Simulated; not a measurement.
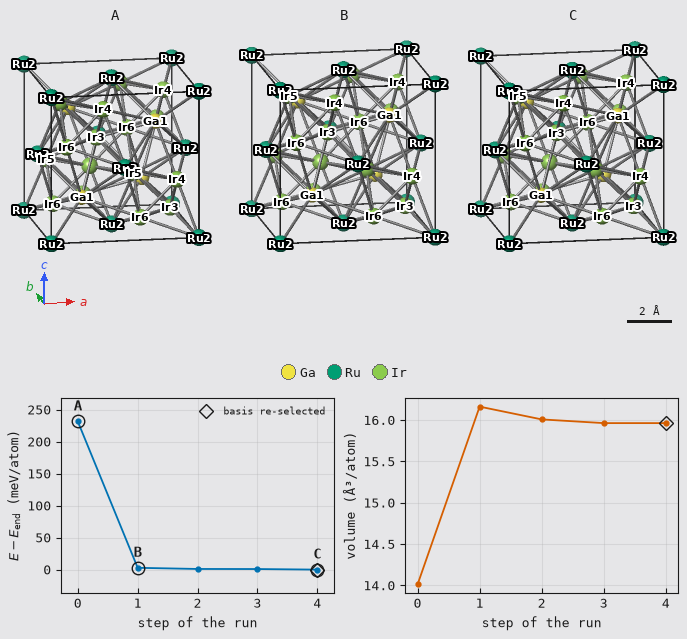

Frames of a relaxation of a crystal of GaIr4Ru (a generated structure, set up in F-43m) (coarse preliminary run), marked on the history of the run. The picture is a ball-and-stick view of the conventional cell (4 times the calculation's cell), seen slightly off an axis. Lengths and directions refer to the drawn axes.

These are results of DFT PBE, scalar-relativistic, plane waves, PAW, not measurements. Settings: plane-wave cutoff 420 eV; k-point mesh 4 × 4 × 4; occupations gaussian; smearing width 0.1 eV; no spin polarisation; cell and atoms relaxed; force threshold 0.04 eV/Å; at most 70 steps.

What happens along the run?

After 3 accepted moves (4 points after the start) the energy has fallen by 232 meV per atom. The largest force component goes from 0.43 to under 0.0001 eV/Å. Pressure: 42.96 GPa at the start and 0.01 GPa at the end. The SCF was repeated once at an unchanged geometry on a basis and grid sized afresh for the cell, which shifted the energy by 0.9 meV per atom at most. The largest moves relative to the cell, 0.007 Å, are those of Ir3, Ir4, Ir5 and Ir6. Ir3 goes along [1 1 −1]. Ru and Ga stay in place. The drawn cell changes as follows: a = b = c 6.954 → 7.263 Å (+4.4 %); the volume changes by +13.9 %. Near-neighbour distances that change, for instance: Ga1–Ru2 3.011 → 3.145 Å, Ru2–Ir3 2.881 → 3.011 Å, Ga1–Ir3 2.885 → 3.012 Å, Ir3–Ir4 2.443 → 2.564 Å. The space group stays F-43m (No. 216). Energy changes below include the shifts from bases selected anew. From step 0 to 1: volume +15.4 %, energy −229 meV per atom. From step 1 to 4: volume −1.2 %, energy −2.8 meV per atom.

```
step  E − E(0), meV/atom  largest force component, eV/Å  pressure, GPa  volume, Å³/atom                      note
   0                0.00                         0.4335          42.96           14.012                          
   1             -228.80                         0.0169          -2.88           16.163                          
   2             -230.61                         0.0037          -0.67           16.009                          
   3             -230.72                         0.0000           0.00           15.964                          
   4             -231.64                         0.0001           0.01           15.964  same geometry, new basis
```

The PBE cell relaxation behind this (6 atoms in its input) took 10 s (wall time) on one thread of Intel Xeon 6975P-C (Granite Rapids), with a peak memory of 0.41 GiB. The command was `dft run input.yaml --threads 1 --pin off --max-ram 2560MiB --backend cpu --events-out ev --progress --plain --runs-dir out`. The host was shared, so the time is rough. The program was a development build.
